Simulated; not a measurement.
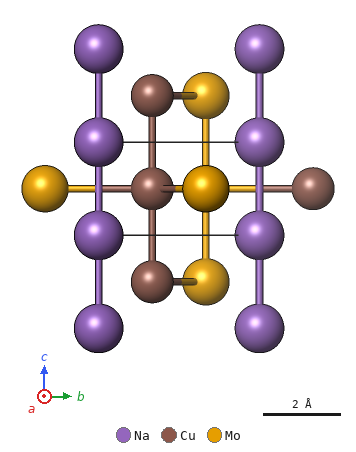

This is the input geometry for a relaxation of crystalline NaCuMo (a generated structure, set up in P-6m2). A ball-and-stick model of the cell of the calculation, seen along the a axis.

These are results of DFT PBE, scalar-relativistic, plane waves, PAW, not measurements.

Input
```yaml
crystal:
  lattice:
    - [4.8672553717, 0.0, 0.0]
    - [-2.4336276858, 4.2151667986, 0.0]
    - [0.0, 0.0, 2.4392557687]
  atoms:
    - { symbol: Na, position: [0.0, 0.0, 0.0] }
    - { symbol: Cu, position: [0.6666666667, 0.3333333333, 0.5] }
    - { symbol: Mo, position: [0.3333333333, 0.6666666667, 0.5] }
basis:
  ecutwfc: 420
kpoints:
  mp_grid: { grid: [12, 12, 18] }
hamiltonian:
  xc: pbe
scf:
  occupations: { method: gaussian, width: 0.1 }
output:
  forces: true
  stress: true
  eigenvalues: true
relax:
  adjacent_minimum: "off"
  f_tol: 0.01
  max_steps: 80
  cell: { stress_tol: 0.05 }
```

Launched with:
```bash
dft run input.yaml --threads 1 --pin off --max-ram 2048MiB --backend cpu --events-out ev --progress --plain --runs-dir out
```

> Predict the outcome.

The atoms keep their places relative to the cell (all moves are under 0.005 Å). The volume changes by +0.4 %, with a = b 4.867 → 4.854 Å (−0.3 %), c 2.439 → 2.464 Å (+1.0 %). Near-neighbour distances that change, for instance: Mo3–Mo3 2.439 → 2.464 Å, Cu2–Cu2 2.439 → 2.464 Å, Na1–Na1 2.439 → 2.464 Å, Cu2–Mo3 2.810 → 2.802 Å. The space group stays P-6m2 (No. 187). Over 3 accepted moves (4 points after the start) the energy falls by 1.0 meV per atom. All forces vanish by symmetry, so only the cell relaxes. The pressure goes from 0.84 to 0.00 GPa. At 1 point the geometry stayed and the basis and grid were re-selected for the new cell (energy shift of less than 0.05 meV per atom at most each time).

Final geometry:

```
CELL_PARAMETERS angstrom
4.85354 0.00000 0.00000
-2.42677 4.20329 0.00000
0.00000 0.00000 2.46407
ATOMIC_POSITIONS crystal
Na 0.00000 0.00000 0.00000
Cu 0.66667 0.33333 0.50000
Mo 0.33333 0.66667 0.50000
```

The end point in the same view:

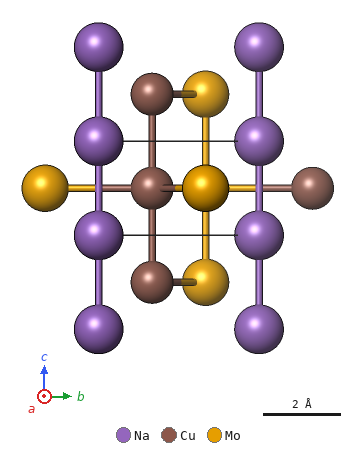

Timing: the PBE cell relaxation behind this (3 atoms in its input) needed 4.2 min of wall time on one thread of Arm Neoverse N1, with a peak memory of 0.53 GiB. The host was shared, so the time is rough. The program was a development build.
